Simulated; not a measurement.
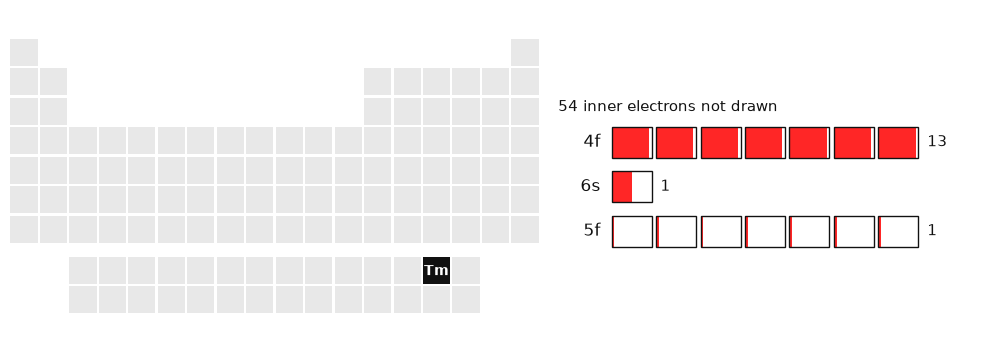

Fig. 1: Left, the place of thulium in the periodic table; right, the outer shells as the input fills them: a box for each of the 2l + 1 orbitals, shaded by the share of the shell that is filled, with the electron count at the right.

Atomic calculation, with input and output: Tm

Tm, configuration [Xe] 4f13 6s1 5f1. Level asked for: scalar-relativistic Kohn-Sham, r2SCAN, spin-polarised, spherical densities, finite nucleus (a radial solver).

### Input
```
Z 69
configuration [Xe] 4f13 6s1 5f1
relativity scalar-relativistic
functional r2scan,r2scan
spin polarised
nucleus finite rms 5.2256 fm
c 137.035999084
```

Energies in input and log are in hartree, lengths in bohr (the nuclear radius in fm).

Hardware: 1 thread of Arm Neoverse V2, 23 GiB of memory available, shared host.

The run was one of a batch that the task file lists, launched with:
```bash
python <driver script> task.json out
```

### Log
```
1s      1   1.0000       -2181.59181291
2s      1   1.0000        -369.08611028
2p      1   3.0000        -325.79191819
3s      1   1.0000         -83.42174823
3p      1   3.0000         -70.24601833
3d      1   5.0000         -53.96189201
4s      1   1.0000         -16.77055195
4p      1   3.0000         -12.42196174
4d      1   5.0000          -6.62044048
4f      1   7.0000          -0.30810344
5s      1   1.0000          -2.21033922
5p      1   3.0000          -1.21294221
6s      1   1.0000          -0.29318388
5f      1   1.0000          -0.01531640
1s      2   1.0000       -2181.59143403
2s      2   1.0000        -369.08585355
2p      2   3.0000        -325.79156514
3s      2   1.0000         -83.40054906
3p      2   3.0000         -70.22477710
3d      2   5.0000         -53.94555456
4s      2   1.0000         -16.72643897
4p      2   3.0000         -12.37820416
4d      2   5.0000          -6.57664335
4f      2   6.0000          -0.26833250
5s      2   1.0000          -2.19047772
5p      2   3.0000          -1.19877590
6s      2   0.0000          -0.44281017
5f      2   0.0000          -0.03388482
Etot -13567.21670113237
Ekin 14744.387988175633
Encl -33333.068866456415
Eh 5306.979398315821
Exc -285.5152211674084
err 0.0001934288395040758
it 170
```

### What the run reported

- outcome: not converged
- total energy: −13567.2167 hartree
- kinetic energy: 14744.3880 hartree
- electron–nucleus energy: −33333.0689 hartree
- Hartree energy: 5306.9794 hartree
- exchange–correlation energy: −285.515221 hartree
- SCF iterations: 170
- wall time: 2.6 s

### Diagnosis

The run did not meet its convergence test in 170 iterations, so its last values are not results. This is an excited configuration.
